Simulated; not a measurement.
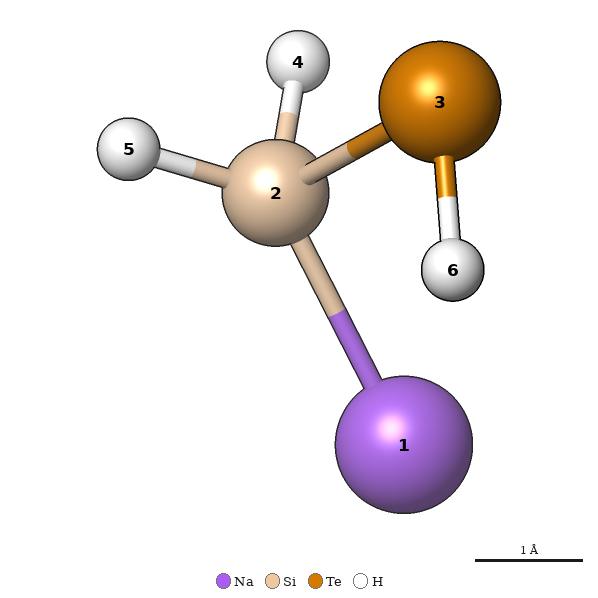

(Drawn from a calculation with the program.)

Numbered structure. Geometry: atoms displaced at random (about 0.03 Å) from a stationary point of GFN2-xTB.

> Describe the coordination of atom 3.

Te3 has 2 neighbours (Si2 at 2.57, H6 at 1.68 Å); the arrangement is bent.

> Which bond is the longest?

Na1–Si2, 2.686 Å.

Run time: the CCSD(T)/def2-TZVPP run behind this (6 atoms in its input) needed 3.6 min of wall time on 4 threads (processor not recorded). The program was a development build.
